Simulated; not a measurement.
# Screened interactions in K2WBr6 (started from the K2PtCl6 type) (Fm-3m)

Wanted: the parameters of a Hubbard-Kanamori model for K2WBr6 (started from the K2PtCl6 type) (Fm-3m).

Main program and level: unnamed code; non-magnetic PBE, then constrained RPA, plane waves, PAW.

The structure was built from a prototype and need not be the compound's stable phase.

## 1. Starting point

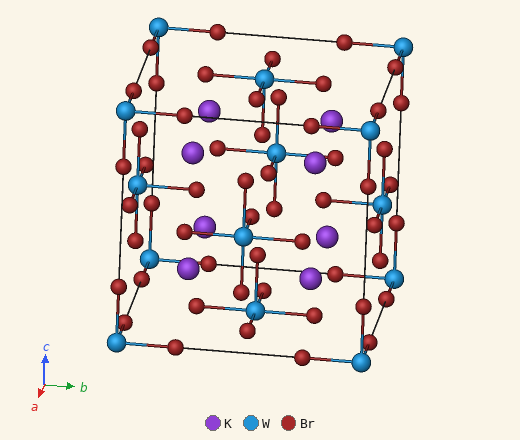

The cell as given, slightly off an axis (potassium purple, tungsten blue, bromine red). This picture shows the conventional cell, with its axes. Some periodic images of atoms are drawn too.

The structure was relaxed with PBE. The structure type comes from a generator and need not be one that this composition takes. The structure was generated from a model, not taken from a measurement. The runs that relaxed it are not among those shown. The program's search for lower electronic states was switched off, so nothing shows that the state found is the lowest. Spin-orbit coupling is left out unless a step names it. The default PAW set here is soft_2. Its files were made with PBE.

## 2. PBE bands and orbital weights

This step: DFT, PBE, plane waves, PAW.

The input, input.yaml:

```yaml
crystal:
  lattice:
    - [0.0, 5.27123186, 5.27123186]
    - [5.27123186, 0.0, 5.27123186]
    - [5.27123186, 5.27123186, 0.0]
  atoms:
    - { symbol: K, position: [0.25, 0.25, 0.25] }
    - { symbol: K, position: [0.75, 0.75, 0.75] }
    - { symbol: W, position: [0.0, 0.0, 0.0] }
    - { symbol: Br, position: [0.2408207978, 0.2408207978, 0.7591792022] }
    - { symbol: Br, position: [0.7591792022, 0.7591792022, 0.2408207978] }
    - { symbol: Br, position: [0.2408207978, 0.7591792022, 0.2408207978] }
    - { symbol: Br, position: [0.7591792022, 0.2408207978, 0.7591792022] }
    - { symbol: Br, position: [0.7591792022, 0.2408207978, 0.2408207978] }
    - { symbol: Br, position: [0.2408207978, 0.7591792022, 0.7591792022] }
kpoints:
  mp_grid: { grid: [4, 4, 4] }
  band_path:
    path:
      - [[0.0, 0.0, 0.0], [0.5, 0.0, 0.5], [0.625, 0.25, 0.625]]
      - [[0.375, 0.375, 0.75], [0.0, 0.0, 0.0], [0.5, 0.5, 0.5], [0.5, 0.25, 0.75], [0.5, 0.0, 0.5]]
    npoints: 10
hamiltonian:
  xc: pbe
scf:
  occupations: { method: gaussian, width: 0.08 }
  n_extra_bands: 19
  max_iter: 150
  lower_state_search: "off"
output:
  eigenvalues: true
  forces: true
  stress: true
  fatbands: true
  write_density: true
  write_potential: true
  elf: true
  volumetric_format: npy
```

On the command line:

```
$ dft run input.yaml --threads 4 --pin off --max-ram 14745MiB --backend cpu --events-out ev --progress --plain --runs-dir out
```

Numbers of over 12 decimals in the logs are rounded to 6 here.

Log:

```text
scf.n_extra_bands = 19 over 37 filled bands (N_el = 74.0): the run solves 56 bands
Engine: dft, aarch64-unknown-linux-gnu
Pseudopotentials: kind: paw
Pseudopotential: K, paw, valence charge 9, recommended cutoff 420 eV (normal), K.paw
Pseudopotential: W, paw, valence charge 14, recommended cutoff 420 eV (normal), W.paw
Pseudopotential: Br, paw, valence charge 7, recommended cutoff 420 eV (normal), Br.paw
Functional definition: PBE
  parameter kappa = 0.804
  parameter beta = 0.066725
  exchange = pbe_x(kappa = kappa, mu = beta*pi^2/3)
  correlation = pbe_c(beta = beta)
Crystal: 9 atoms, lattice volume = 292.932 Å³
Basis set: ecut = 420 eV, 5769 PW (Γ), exchange–correlation on 100×100×100 points (8 copies of the dense FFT grid, shifted against one another)
Bands: 56, of which v1, the nominal top of the filled ones, is band 37 counted from 1 (36 counted from 0)
Symmetry: 48 space group operations
Space group: Fm-3m (ITA 225), of the structure as read, at distance tolerance 6.6e-5 Å
k-points: 8 of 64
Non-local potential: K, projectors of the file, l = 0: 3, l = 1: 2, l = 2: 2
Non-local potential: W, projectors of the file, l = 0: 3, l = 1: 2, l = 2: 2, l = 3: 1
Non-local potential: Br, projectors of the file, l = 0: 2, l = 1: 2, l = 2: 2
PAW form: soft (Blöchl's): semilocal exchange-correlation on the pseudo side does not see the compensation charge
PAW one-centre angular grid: K, 110 points (default); XC on 64 Gauss nodes
PAW one-centre angular grid: W, 590 points (default); XC on 64 Gauss nodes
PAW one-centre angular grid: Br, 110 points (default); XC on 64 Gauss nodes
Initial density: superposition of atomic densities (neutral atoms: chi_scale 0, normalization atom), corrected by the library's trained network
Initial wavefunctions: pseudopotential atomic-orbital guess
Functional: x = pbe(κ = 0.804, μ = 0.219515), c = pbe(β = 0.066725)
SCF iter   1: F=—  HF=-30168.483818 eV  |F-HF|=—  |Δ(HF+E_count)|=         —  Δρ=4.93e-4  dr2=4.05e-4  ethr=1.77e-3  ⟨swp⟩=7.5  Hψ=2267  notcnv=0  defer=63
preconditioner: auto → LDOS  [metal: Δε(μ)=0.071 eV  Ē_g=12.710 eV  σ=0.080 eV  W_gap=0.47  n_scr=58 (ndim 8)  ℏωp=17.1 eV  f_vac=0.032  D(μ)=11.24/eV (n_scr^D=88)  β→1.0]
SCF iter   2: F=—  HF=-30168.488374 eV  |F-HF|=—  |Δ(HF+E_count)|=   4.56e-3  Δρ=3.74e-4  dr2=1.38e-3  ethr=5.47e-7  ⟨swp⟩=3.0  Hψ=1017  notcnv=0  defer=73
SCF iter   3: F=—  HF=-30168.488271 eV  |F-HF|=—  |Δ(HF+E_count)|=   1.03e-4  Δρ=2.78e-4  dr2=7.45e-4  ethr=5.47e-7  ⟨swp⟩=2.1  Hψ=517  notcnv=0  defer=73
SCF iter   4: F=—  HF=-30168.488235 eV  |F-HF|=—  |Δ(HF+E_count)|=   3.66e-5  Δρ=2.02e-4  dr2=4.74e-4  ethr=5.47e-7  ⟨swp⟩=1.8  Hψ=363  notcnv=0  defer=73
SCF iter   5: F=—  HF=-30168.488175 eV  |F-HF|=—  |Δ(HF+E_count)|=   5.98e-5  Δρ=1.27e-4  dr2=1.34e-4  ethr=5.47e-7  ⟨swp⟩=2.4  Hψ=459  notcnv=0  defer=73
SCF iter   6: F=—  HF=-30168.488145 eV  |F-HF|=—  |Δ(HF+E_count)|=   2.96e-5  Δρ=2.02e-5  dr2=3.90e-6  ethr=1.81e-7  ⟨swp⟩=2.0  Hψ=437  notcnv=0  defer=73
SCF iter   7: F=—  HF=-30168.488070 eV  |F-HF|=—  |Δ(HF+E_count)|=   7.48e-5  Δρ=6.02e-6  dr2=1.94e-7  ethr=5.27e-9  ⟨swp⟩=2.0  Hψ=510  notcnv=0  defer=73
SCF iter   8: F=-30168.488070 eV  HF=-30168.488070 eV  |F-HF|=2.26e-9  |Δ(HF+E_count)|=   1.19e-8  Δρ=9.59e-7  dr2=3.70e-9  ethr=1.35e-10  ⟨swp⟩=19.9  Hψ=3914  notcnv=0
SCF 1 converged in 8 iterations: F = -30168.488070 eV  dr2 = 3.70e-9
  greatest PAW one-centre occupation: 0.999 electrons in one spin orbital (limit 2), on the W atom at site 2 (counted from 0), in its partial waves of l = 0
NSCF: frozen V_eff on 62 k-points
SCF converged after 8 iterations
Free energy (F): -30168.488070 eV
Harris-Foulkes:  -30168.488070 eV  (|F-HF|=2.26e-9)
Internal energy: -30168.452061 eV  (E = F + TS)
E sigma→0 (E₀):  -30168.470066 eV
Entropy (-TS):   -0.036009 eV (-4.001 meV/atom)
Fermi energy:    4.672584 eV
--- Per-component energies (eV) ---
  E_band       = -650.597039
  E_kinetic    = 1753.897200
  E_local      = -4470.183090  (includes V_loc(G=0)·N_el)
  E_nonlocal   = 448.450798
  E_hartree    = 1527.645090
  E_xc         = -2120.856590
  E_vxc        = -1185.445723  (∫ρ·V_xc dr)
  E_paw        = -23606.330932  (= ΣΔE_a)
  E_vpaw       = -252.608114  (= ΣTr[D̂ρ^β])
  E_aug_tail   = -0.000052  (compensation charges beyond the density's cutoff)
  E_ewald      = -3701.074485
  E_smearing   = -0.036009  (= −TS)
  E_closure    = -0.000000  (closes the sum)
  Σ components = -30168.488070   (vs F -30168.488070, Δ=0.00e0)
--- Forces (eV/Å), atoms counted from 1 ---
  atom   1  K      0.00000000    -0.00000000    -0.00000000
  atom   2  K      0.00000000    -0.00000000     0.00000000
  atom   3  W     -0.00000000    -0.00000000     0.00000000
  atom   4  Br    -0.00000000     0.00000000     0.00129126
  atom   5  Br    -0.00000000    -0.00000000    -0.00129126
  atom   6  Br     0.00000000     0.00129126     0.00000000
  atom   7  Br    -0.00000000    -0.00129126     0.00000000
  atom   8  Br     0.00129126    -0.00000000     0.00000000
  atom   9  Br    -0.00129126     0.00000000    -0.00000000
  max |Σ_I F_I| component: 1.19e-17 eV/Å
--- Stress (GPa, compression-positive) ---
        0.031689       0.000000      -0.000000
        0.000000       0.031689      -0.000000
       -0.000000      -0.000000       0.031689
  P = ⅓ Tr σ = 0.0317 GPa (0.317 kbar)
--- Band table (eV; the first three rows and the last of 8) ---
  k-point 0: bands = [... 33 lower, 2.7291, 2.7291, 2.7291, 4.4818, 4.4818, 4.4818, 7.1006, 7.8102, ... 15 higher]
  k-point 1: bands = [... 33 lower, 2.5119, 2.5119, 2.6028, 4.5634, 4.6364, 4.6364, 7.5833, 7.5833, ... 15 higher]
  k-point 2: bands = [... 33 lower, 2.3367, 2.3367, 2.4099, 4.6066, 4.7583, 4.7583, 7.4268, 7.4268, ... 15 higher]
  k-point 7: bands = [... 33 lower, 1.9805, 2.3709, 2.3709, 4.7569, 4.7569, 5.0395, 6.8832, 7.5135, ... 15 higher]
```

It took 16 s on 4 threads of Arm Neoverse V1, shared host; peak memory 0.95 GiB.

Numbers from this step:

| Property | Result |
| --- | --- |
| pressure | 0.03169 GPa |

The electronic bands at the labelled points (eV, zero at the Fermi level):

| point | band 34 | band 35 | band 36 | band 37 | band 38 | band 39 | band 40 | band 41 |
| --- | --- | --- | --- | --- | --- | --- | --- | --- |
| Γ | -1.94 | -1.94 | -1.94 | -0.19 | -0.19 | -0.19 | 2.43 | 3.14 |
| X | -2.48 | -2.48 | -1.96 | -0.22 | 0.37 | 0.37 | 1.91 | 3.13 |
| U | -2.57 | -2.44 | -2.13 | -0.08 | 0.27 | 0.30 | 2.16 | 2.93 |
| jump to K | -2.57 | -2.44 | -2.13 | -0.08 | 0.27 | 0.30 | 2.16 | 2.93 |
| Γ | -1.94 | -1.94 | -1.94 | -0.19 | -0.19 | -0.19 | 2.43 | 3.14 |
| L | -2.34 | -2.34 | -2.26 | -0.07 | 0.09 | 0.09 | 2.75 | 2.75 |
| W | -2.69 | -2.30 | -2.30 | 0.08 | 0.08 | 0.37 | 2.21 | 2.84 |
| X | -2.48 | -2.48 | -1.96 | -0.22 | 0.37 | 0.37 | 1.91 | 3.13 |

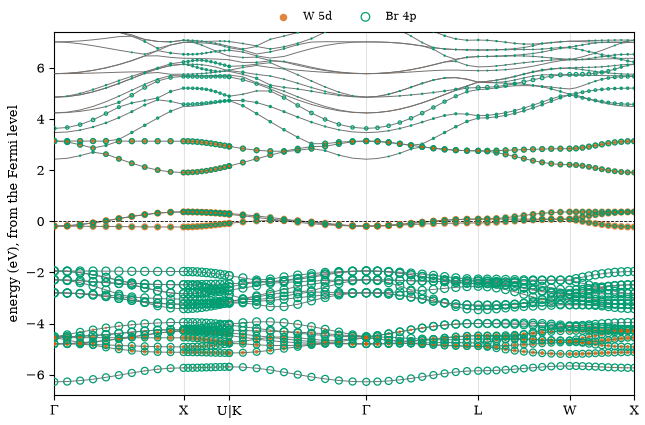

Electronic bands along the path; dots are coloured as in the legend, and their area grows with the weight.

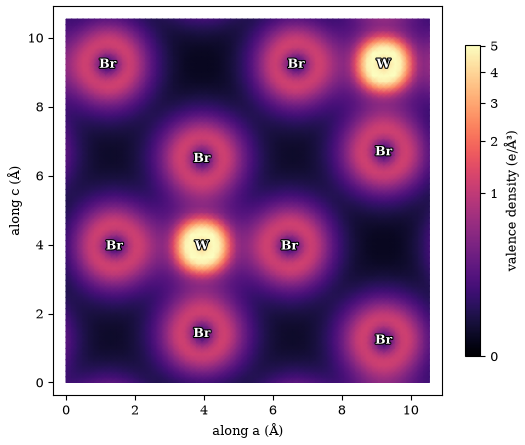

Valence density in the ac plane of the conventional cell at fractional y = 0.000, with atoms of W and Br within 0.2 Å of it. It is the smooth field of the valence electrons, not physical close to the nuclei. The map starts off the cell's origin, so that atoms lie inside it. The colour scale is stretched toward low values.

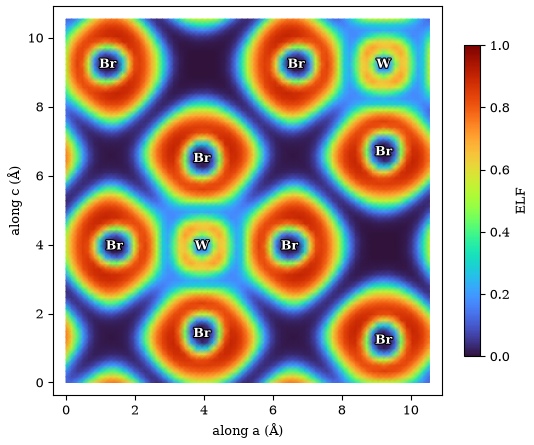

ELF in the ac plane of the conventional cell at fractional y = 0.000, with atoms of W and Br within 0.2 Å of it. It is the smooth field of the valence electrons, not physical close to the nuclei. The map starts off the cell's origin, so that atoms lie inside it.

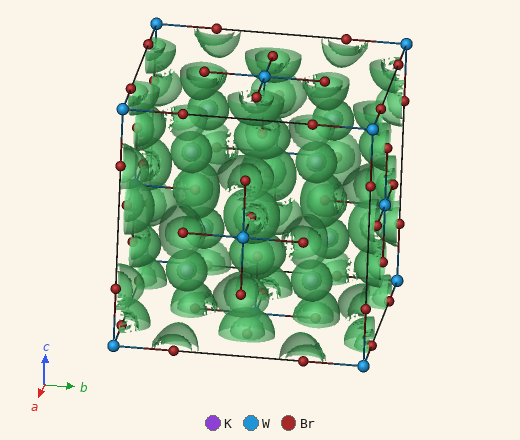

Surface of ELF = 0.82.

## 3. Constrained RPA: W t2g, bands v1 to c2, 2×2×2 mesh, medium accuracy

Constrained RPA screens the interaction with every transition except those inside the target bands, which a later many-body model would treat itself.

This step: constrained RPA on PBE, plane waves, PAW.

input.yaml, the sections that differ from step 2:

```yaml
kpoints:
  mp_grid: { grid: [4, 4, 4] }
output:
  crpa:
    kmesh: [2, 2, 2]
    target_bands: [v1, c2]
    projections: [{ species: W, l: d, shell: 5, orbitals: [dxz, dyz, dxy] }]
  local_orbitals:
    kmesh: [4, 4, 4]
    orbitals: [{ species: W, l: d, shell: 5, orbitals: [dxz, dyz, dxy] }]
    window: { bands: [v1, c2] }
    seedname: lo
# crystal, hamiltonian, scf: as in step 2
```

Log:

```text
[...]
Crystal: 9 atoms, lattice volume = 292.932 Å³
Basis set: ecut = 420 eV, 5769 PW (Γ)
Bands: 56, of which v1, the nominal top of the filled ones, is band 37 counted from 1 (36 counted from 0)
Symmetry: 48 space group operations
[...]
k-points: 8 of 64
[...]
SCF iter   1: F=—  HF=-30168.483896 eV  |F-HF|=—  |Δ(HF+E_count)|=         —  Δρ=4.93e-4  dr2=4.05e-4  ethr=1.77e-3  ⟨swp⟩=7.5  Hψ=2267  notcnv=0  defer=63
[...]
SCF iter   8: F=-30168.488218 eV  HF=-30168.488218 eV  |F-HF|=1.91e-9  |Δ(HF+E_count)|=   1.14e-8  Δρ=9.17e-7  dr2=3.32e-9  ethr=1.35e-10  ⟨swp⟩=13.9  Hψ=2151  notcnv=0
SCF 1 converged in 8 iterations: F = -30168.488218 eV  dr2 = 3.32e-9
[...]
NSCF: frozen V_eff on 11 k-points
[...]
cRPA screening: q 1/8
cRPA screening: q 2/8
cRPA screening: q 6/8 (q-point 4)
SCF converged after 8 iterations
Free energy (F): -30168.488218 eV
[...]
Internal energy: -30168.452209 eV  (E = F + TS)
E sigma→0 (E₀):  -30168.470213 eV
Entropy (-TS):   -0.036009 eV (-4.001 meV/atom)
Fermi energy:    4.672575 eV
[...]
--- Band table (eV; the first three rows and the last of 8) ---
  k-point 0: bands = [... 33 lower, 2.7291, 2.7291, 2.7291, 4.4818, 4.4818, 4.4818, 7.1005, 7.8102, ... 15 higher]
  k-point 1: bands = [... 33 lower, 2.5119, 2.5119, 2.6028, 4.5634, 4.6364, 4.6364, 7.5833, 7.5833, ... 15 higher]
  k-point 2: bands = [... 33 lower, 2.3367, 2.3367, 2.4099, 4.6066, 4.7583, 4.7583, 7.4268, 7.4268, ... 15 higher]
  k-point 7: bands = [... 33 lower, 1.9805, 2.3709, 2.3709, 4.7569, 4.7569, 5.0395, 6.8832, 7.5135, ... 15 higher]
--- cRPA (band scheme, projected local orbitals): target bands 37..39 (1-based), 3 Wannier function(s), 2×2×2 mesh, 78 bands' worth read of 83 solved, ecut_chi 136.0 eV, v(q+G=0) probe_charge, pair densities all_electron ---
  bands read: the sum over 78 bands ends inside a degenerate multiplet in 1 slot, whose members it reads at an even weight; the widest, k=0: bands 77 to 79 (counted from 1) at 2/3 each
  χ-basis size per q: N_G = 1034..1067
  window electrons = 2.0000, filled by tetrahedron_uncorrected; constrained ε̄⁻¹(q = 0, 0) head = 0.281999; min gauge Gram eig = 0.6985
  Kanamori averages over each shell's own Wannier functions (sites counted from 0, functions from 1):
    Site 2, 5D, 3 of 5 d orbitals (Wannier functions 1, 2, 3; wannier90's mr 2, 3, 5):
      screened: U = 3.0408 eV, U' = 2.4822 eV, J = 0.2403 eV
      screened, to within: U = 5.6e-3 eV, U' = 5.6e-3 eV, J = 3.8e-4 eV
      bare: V = 9.9399 eV, V' = 9.1524 eV, J = 0.3484 eV
  Hermiticity witness max|P − P†| over intra, direct and exchange elements: 8.88e-15 eV (screened), 3.18e-26 eV (bare)
  Reality witness max|Im| over intra, direct and exchange elements: 4.14e-17 eV (screened), 1.38e-16 eV (bare)
```

Wall time 31 s (4 threads); peak memory 1.1 GiB; 2 min of CPU time.

This step gave:

| Property | Result |
| --- | --- |
| U | 3.041 eV |
| U prime (inter-orbital) | 2.482 eV |
| J | 0.2403 eV |
| bare V | 9.940 eV |
| bare J | 0.3484 eV |
| stated bound on U | 0.005568 eV |
| U over bare V | 0.3059 |
| electrons in the window | 2.000 |
| head of the constrained inverse dielectric matrix | 0.2820 |
| least eigenvalue of the projection's overlap | 0.6985 |
| target functions | 3 |
| bands in the sums | 78 |
| r.m.s. miss of the model bands | 0.001454 eV |
| width of the target bands | 0.5912 eV |
| weight of the projected orbitals in the window | 0.7260 |

On the W t2g shell, screening brings the on-site interaction from 9.9 eV down to U = 3.04 eV.

Kanamori averages over each shell's functions. Crpa shells, by row:

```csv
site,element,shell,orbitals,U (eV),U' (eV),J (eV),bare V (eV),bare V' (eV),bare J (eV),bound on U (eV)
3,W,5D,3,3.041,2.482,0.2403,9.94,9.152,0.3484,0.005568
```

Density-density elements U_iijj, eV. U matrix, by row:

```csv
orbital,W3 dxz,W3 dyz,W3 dxy
W3 dxz,3.041,2.482,2.482
W3 dyz,2.482,3.041,2.482
W3 dxy,2.482,2.482,3.041
```

Exchange elements U_ijji, eV. J matrix, by row:

```csv
orbital,W3 dxz,W3 dyz,W3 dxy
W3 dxz,-,0.24,0.24
W3 dyz,0.24,-,0.24
W3 dxy,0.24,0.24,-
```

Projected local orbitals of the target window. Electronic bands along the path, in eV, zero at the Fermi level; # counts the bands kept:

| point | #1 | #2 | #3 |
| --- | --- | --- | --- |
| Γ | -0.19 | -0.19 | -0.19 |
| X | -0.22 | 0.37 | 0.37 |
| U | -0.08 | 0.28 | 0.30 |
| jump to K | -0.08 | 0.28 | 0.30 |
| Γ | -0.19 | -0.19 | -0.19 |
| L | -0.07 | 0.09 | 0.09 |
| W | 0.08 | 0.08 | 0.37 |
| X | -0.22 | 0.37 | 0.37 |

The same for Kohn-Sham, solved directly:

```csv
point,#1,#2,#3
Γ,-0.19,-0.19,-0.19
X,-0.22,0.37,0.37
U,-0.08,0.27,0.30
K,-0.08,0.27,0.30
Γ,-0.19,-0.19,-0.19
L,-0.07,0.09,0.09
W,0.08,0.08,0.37
X,-0.22,0.37,0.37
```

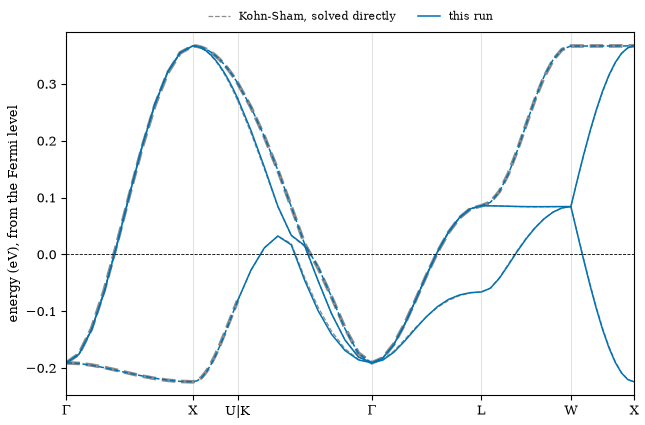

Electronic bands along the path; dashed: Kohn-Sham, solved directly.

Onsite levels, by row:

```
orbital  level less Fermi level (eV)
 W3 dxz                       0.0758
 W3 dyz                       0.0758
 W3 dxy                       0.0758
```

Largest distinct elements between sites. Hoppings, by row:

```
  from      to     cell  distance (Å)    t (eV)
W3 dyz  W3 dyz    1 0 0         7.455   -0.0722
W3 dxz  W3 dxy   0 1 -1         7.455   -0.0104
W3 dxz  W3 dxz   -1 1 1         10.54    0.0055
W3 dyz  W3 dyz   0 -2 2         14.91   -0.0047
W3 dxz  W3 dxz   -1 0 0         7.455    0.0023
W3 dxy  W3 dxz   -1 2 0         12.91    0.0011
W3 dxz  W3 dyz   -1 2 0         12.91  -3.00e-4
W3 dyz  W3 dxz   0 0 -2         14.91   2.00e-4
W3 dyz  W3 dyz   2 1 -1         16.67   1.00e-4
W3 dxz  W3 dxz   1 -1 1         10.54   1.00e-4
W3 dxy  W3 dxy  2 -2 -2         21.09         0
W3 dyz  W3 dyz   -3 1 1         18.26         0
```

(Part 1 of 2 ends here.)

[Paths, hosts, dates, memory and timing lines, banners, echoed tables and standing remarks are left out of the program output.]

[Logs are printed without paths, hosts, clocks, repeated set-up lines and the standing remarks that a program may print on its own settings, such as how far it seeks lower states.]

[Runs of the session that timed out or met a known fault of the program may be left out.]

[Hosts, paths, dates, database ids (printed as entryN), source tags and the programs' standing remarks are cut or masked in the printed files.]
